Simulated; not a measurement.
## ReO₃ (charge +1): single-point calculation

The run: single-point calculation of ReO₃, charge +1, multiplicity 5. Method and program: UKS PBE with 10 % exact exchange/def2-TZVP.

The geometry comes from this level: r2SCAN-D4/def2-TZVP.

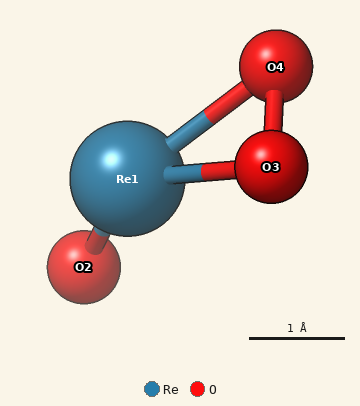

Figure 1. The structure as given in the input (ball-and-stick view, seen at a tilt; atoms are numbered from 1 in the order of the input). Sticks mark near contacts.

**Input**
```yaml
crystal:
  periodic: [false, false, false]
  atoms:
    - {symbol: Re, position_ang: [-0.344036, 0.438798, 0.394258]}
    - {symbol: O, position_ang: [-1.410301, 1.550839, -0.231242]}
    - {symbol: O, position_ang: [0.389580, -1.429696, -0.022598]}
    - {symbol: O, position_ang: [1.364756, -0.559941, -0.140419]}
basis:
  gaussian: {orbitals: def2-TZVP, initial_orbitals: start.molden}
total_charge: 1
magnetization: {spin_polarized: true, initial_magnetization: 4}
hamiltonian: {xc: {text: "exchange = 0.90*pbe_x + 0.10*exact_x\ncorrelation = pbe_c"}}
scf: {omitted_lower_state_checks: [starts]}
output: {orbitals: {seedname: orbitals}}
```

Run as:
```bash
dft run in.yaml --threads 4 --pin off --events-out ev --progress --plain --max-ram 3916MiB
```

**Output**
```
Functional definition: unnamed
  exchange = 0.90*pbe_x + 0.10*exact_x
  correlation = pbe_c
these checks for a lower state are left out or cut short: starts
795 factors; their error is unknown
mean field evaluation 1: about -8256.5566 eV, gradient 4.2e0 eV
mean field evaluation 2: about -8256.6141 eV, gradient 7.8e-2 eV
mean field evaluation 4: about -8256.6185 eV, gradient 1.2e-3 eV
mean field -8256.61848241 eV, -303.4251326914 hartree, gradient 7.8e-5 eV, S^2 6.024959; 0 other end points of the search recorded, 0 dependent functions left out
reference -8256.61851447 eV, -303.4251338696 hartree; 21, 17 occupied and 112, 116 virtual orbitals, 795 factors
Total energy: -8256.61851447 eV, -303.4251338696 hartree
Checks for a lower state left out: starts
```

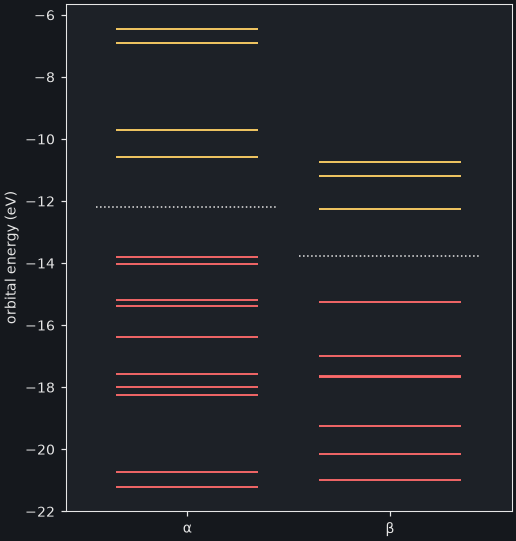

Figure 2. Orbital energies near the frontier for α and β spins; the dotted line parts filled from empty levels, and levels within 0.02 eV of each other stand side by side. α: highest filled −13.79 eV, lowest empty −10.56 eV, 3.23 eV apart; β: highest filled −15.25 eV, lowest empty −12.26 eV, 2.99 eV apart.

**Summary**

| quantity | value |
| --- | --- |
| outcome | converged |
| total energy | −8256.6185 eV |
| ⟨S²⟩ | 6.025 |
| SCF solution under orbital rotations | stable |
| HOMO (either spin) | −13.79 eV |
| LUMO (either spin) | −12.26 eV |
| hardware | 4 threads of AMD EPYC, 23 GiB of memory available, shared host |
| wall time | 1.2 s (CPU time 4.2 s) |
| peak memory | 0.3 GiB |
